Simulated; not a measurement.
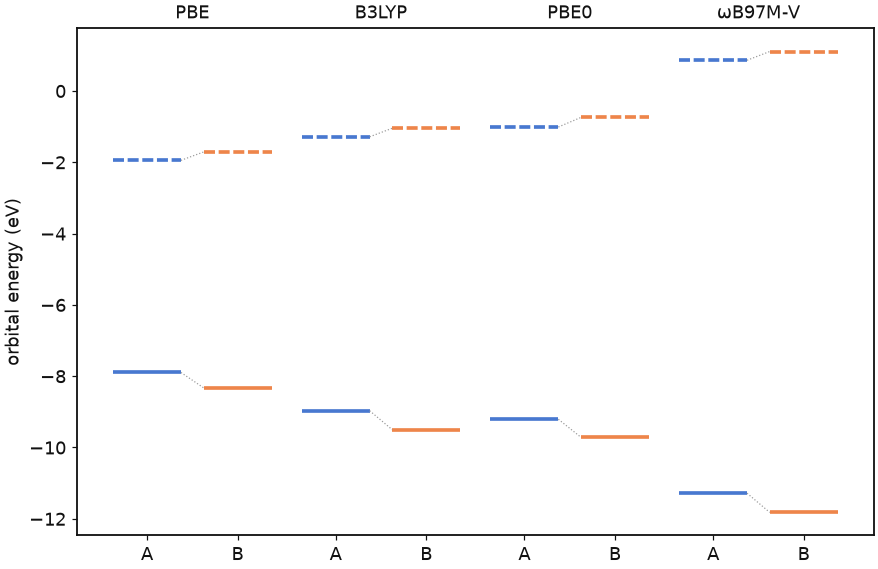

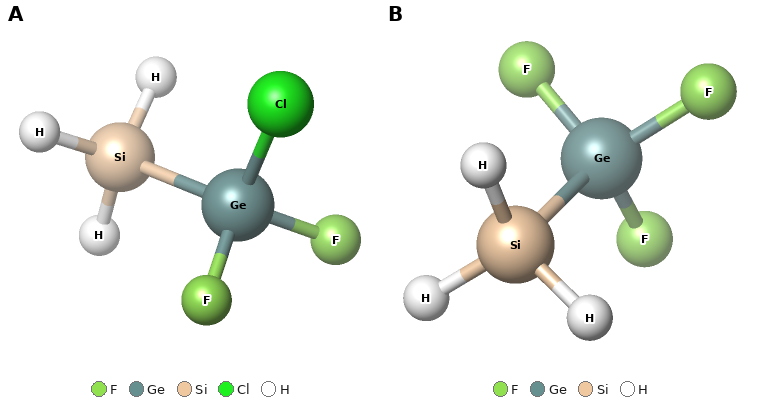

One change: A, GeSiH₃ClF₂ (SMILES [F][Ge]([F])([SiH3])[Cl]), becomes B, GeSiH₃F₃ (SMILES [F][Ge]([F])([F])[SiH3]). Cl on Ge is replaced by F. HOMO (solid) and LUMO (dashed) computed in def2-TZVPP at PBE0-D4/def2-TZVP geometries, both minima by their frequencies, gas phase. Empty levels above zero depend strongly on the basis.

> What does the change do to HOMO and LUMO?

PBE: the HOMO falls by 0.43 eV, the LUMO rises by 0.23 eV, and the separation goes from 5.95 to 6.61 eV. B3LYP: the HOMO falls by 0.53 eV, the LUMO rises by 0.24 eV, and the separation goes from 7.68 to 8.46 eV. PBE0: the HOMO falls by 0.51 eV, the LUMO rises by 0.27 eV, and the separation goes from 8.20 to 8.97 eV. ωB97M-V: the HOMO falls by 0.54 eV, the LUMO rises by 0.25 eV, and the separation goes from 12.14 to 12.93 eV.

> Do the functionals agree on the effect?

They agree on the direction for both levels; the HOMO shift lies between −0.54 and −0.43 eV and the LUMO shift between 0.23 and 0.27 eV, while the separations themselves differ by up to 6.3 eV between functionals.
